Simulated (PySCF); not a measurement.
**C$_{3}$H$_{5}$NO$_{3}$Si: density, localisation and related maps**

```xyz
13

N     0.8170    2.4536   -1.4996
C     0.6005    1.7422   -0.6336
C     0.2882    0.8114    0.4462
O    -1.0569    0.5344    0.4972
Si   -1.9097   -0.7255   -0.1225
C     1.1455   -0.4279    0.1852
O     0.6984   -1.4619   -0.2196
O     2.4268   -0.2087    0.4446
H     0.6110    1.2688    1.3957
H    -1.6515   -0.9263   -1.5433
H    -1.7286   -1.9458    0.6567
H    -3.2130   -0.1231    0.1335
H     2.9679   -0.9908    0.2417
```

Geometry: GFN2-xTB.

Level of theory: PySCF, PBE0/pcSseg-1, SCF density, gas phase, non-relativistic.

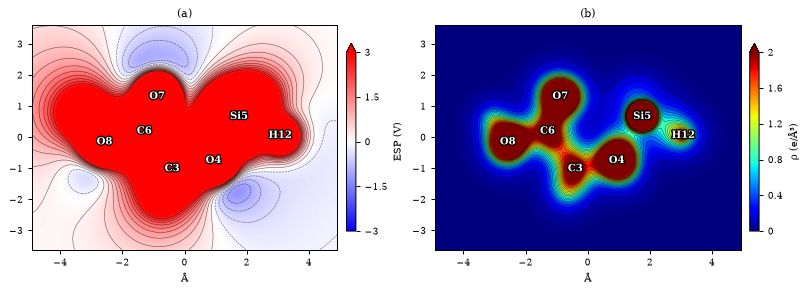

Figure 1. (a) electrostatic potential; (b) electron density on the plane of atoms O4, Si5 and H12.

Q: Read the bonding off the picture.

A: Atoms in the plane: C, O, Si and H. C–O (1.20 Å): ρ at the midpoint is about 3.4 e/Å³. Si–O (1.64 Å): ρ at the midpoint is about 1.1 e/Å³. C–O (1.33 Å): the density is about 2.5 e/Å³ at the midpoint. C–O (1.37 Å): ρ is about 2.2 e/Å³ halfway, with its minimum of 2 e/Å³ about 0.5 Å from C. In this plane, outside the dense part of the molecule, the potential is most negative (−1.3 V) near O4.

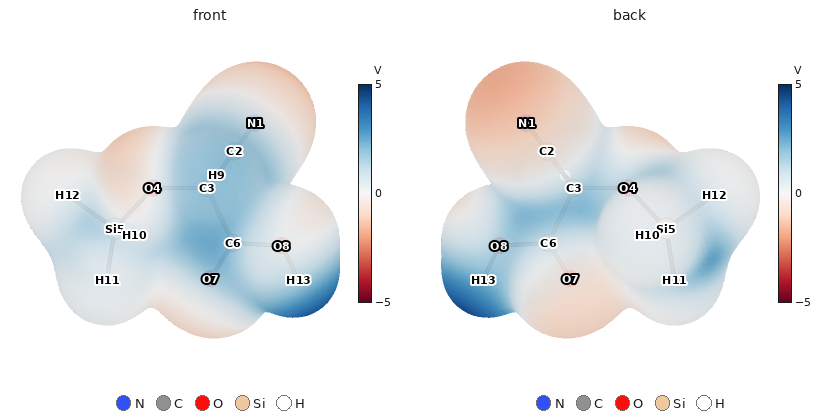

Figure 2. The molecular electrostatic potential painted on the density surface at 0.004 e/bohr³, seen from the front and from behind; the colour scale runs from red (negative) to blue (positive).

Q: Which sites attract a positive test charge, and which a negative one?

A: A positive charge is drawn to the negative regions and a negative charge to the positive ones. The most negative region (about −1.8 V) lies over N1, the most positive (about +4.2 V) over H13. N1 is a likely acceptor of a hydrogen bond.

Q: How polar is the molecule by this calculation?

A: Its dipole moment is 3.78 D.

The PBE0/pcSseg-1 NMR shielding run behind this (13 atoms in its input) needed 47 s of wall time on one thread (processor not recorded).
